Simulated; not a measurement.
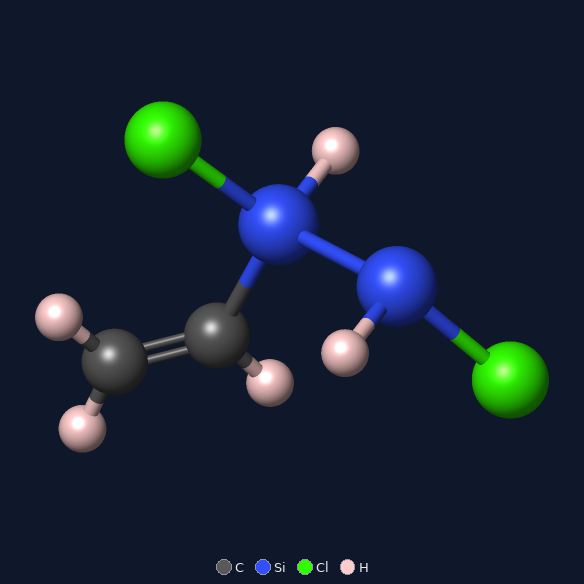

Source: calculation with the program.

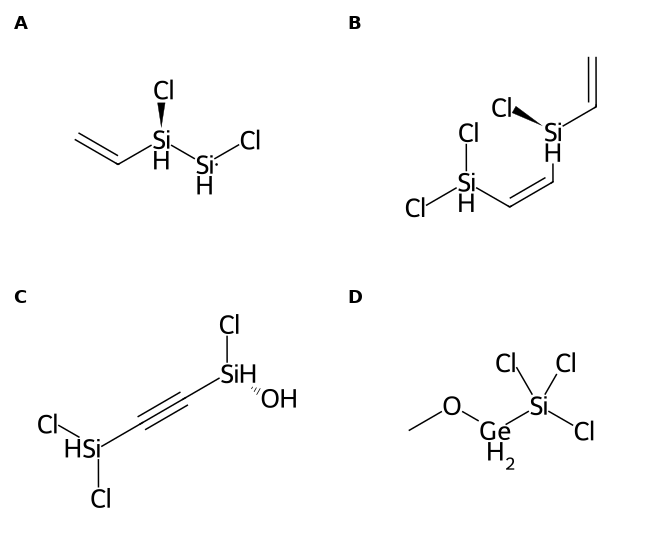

> The first picture shows one of the molecules drawn in the second. Which?

A, `C=C[Si@@H](Cl)[SiH]Cl`.

Run times: 4 timed runs behind this (inputs of 11 to 16 atoms) needed 15 to 49 s of wall time each, on one NVIDIA H100 GPU, with 2 to 3 threads (processor not recorded). Some GPUs were shared with other jobs. The program was a development build.
